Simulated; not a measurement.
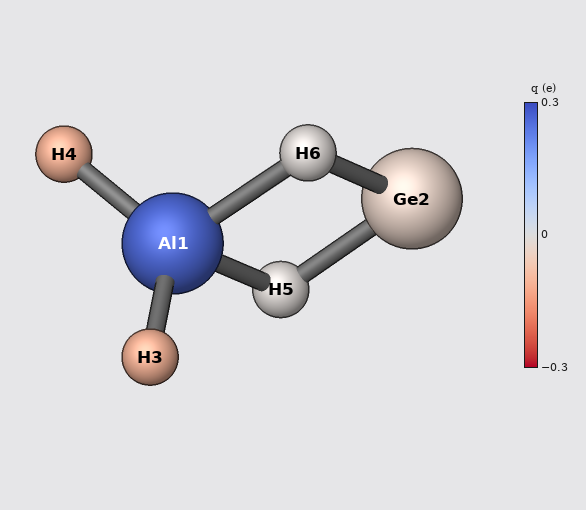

Atoms are coloured by their Mulliken charges. State: neutral, doublet. The computed structure is the end point of a PBE0-D4/def2-TZVP optimisation. No frequency run is at hand to confirm it as a minimum. Method: UKS PBE0-D4/def2-TZVP.

List the Mulliken charges.

```tsv
atom	value (e)
Al1	0.26
Ge2	−0.03
H3	−0.10
H4	−0.10
H5	−0.01
H6	−0.01
```

Mulliken values depend strongly on the basis set and can even reverse the polarity of a bond.

The PBE0-D4/def2-TZVP relaxation behind this (6 atoms in its input) took 24 s of wall time on 2 threads of Arm Neoverse V1. The host was shared, and the program was a development build.
